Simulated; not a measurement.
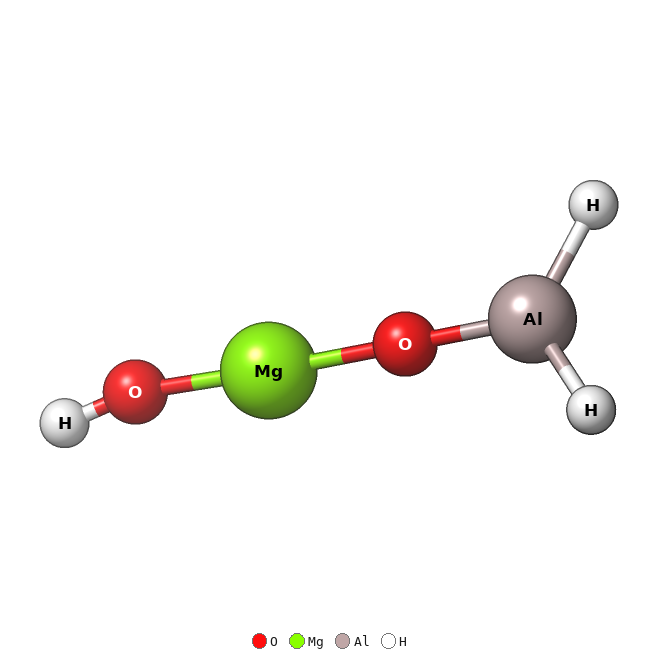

Source: calculation with the program.

Description:

Formula AlH3MgO2. All atoms lie on one plane. Coordination, clear cases only: 1 Mg linear; 1 O linear; 1 Al trigonal planar.

Timing: the PBE0-D4/def2-TZVP run behind this (7 atoms in its input) took 50 s (wall time) on 2 threads of Arm Neoverse V1. The host was shared, and the program was a development build.
